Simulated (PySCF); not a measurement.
**C5H8N4 (SMILES CN(C)c1cnnnc1): density, localisation and related maps**

```xyz
17

C    -1.4107    1.3288    0.1930
N    -0.7604    0.0726   -0.0970
C    -1.5407   -1.0512   -0.5587
C     0.5731   -0.0528    0.0695
C     1.4135    0.9887    0.5207
N     2.7095    0.8259    0.6665
N     3.2810   -0.3050    0.4009
N     2.5932   -1.3198   -0.0152
C     1.2925   -1.2407   -0.1869
H    -2.4768    1.2377    0.0031
H    -1.2702    1.6099    1.2406
H    -1.0156    2.1292   -0.4392
H    -1.2050   -1.3821   -1.5457
H    -2.5855   -0.7617   -0.6322
H    -1.4644   -1.8927    0.1359
H     1.0415    1.9717    0.7708
H     0.8180   -2.1464   -0.5358
```

Geometry: GFN2-xTB.

Method: PySCF 2.14.0, PBE0/pcSseg-1, SCF density, gas phase, non-relativistic.

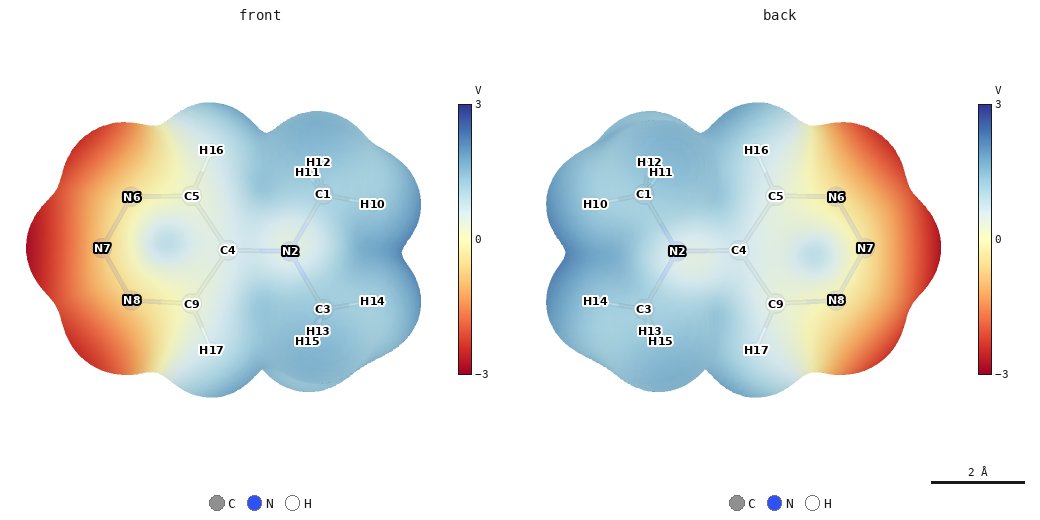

Figure 1. The molecular electrostatic potential painted on the density surface at 0.004 e/bohr³, seen from the front and from behind; the colour scale runs from red (negative) to blue (positive).

Question: Describe the electrostatic potential map.

Answer: The most negative region (about −2.7 V) lies over N7, the most positive (about +2.1 V) over H10 and H14. N7 is a likely acceptor of a hydrogen bond.

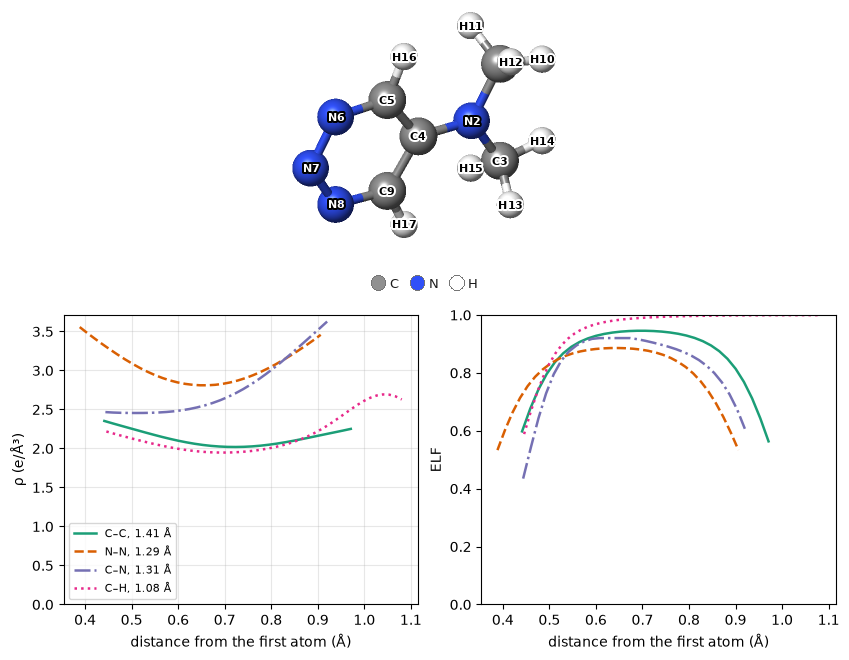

Figure 2. Electron density and ELF along straight lines between neighbouring atoms. The curves leave out the atomic cores. The structure is drawn too.

Question: What kind of bonding do the profiles show?

Answer: C–C (1.41 Å): ρ at the midpoint is about 2 e/Å³; the ELF peaks at about 0.95 between the atoms (a covalent bond).
N–N (1.29 Å): ρ is about 2.8 e/Å³ halfway; the ELF peaks at about 0.90 between the atoms: localised, covalent bonding.
C–N (1.31 Å): ρ at the midpoint is about 2.6 e/Å³; the ELF peaks at about 0.90 between the atoms (a covalent bond).
C–H (1.08 Å): ρ is about 2.1 e/Å³ halfway; the ELF climbs to about 1 towards the hydrogen, as it does in any bond to H; an ordinary covalent bond to hydrogen.

Time and hardware: the PBE0/pcSseg-1 NMR shielding run behind this (17 atoms in its input) took 48 s on one thread of AMD EPYC 7R43, with a peak memory of 0.84 GiB. The host was shared, so the time is rough.
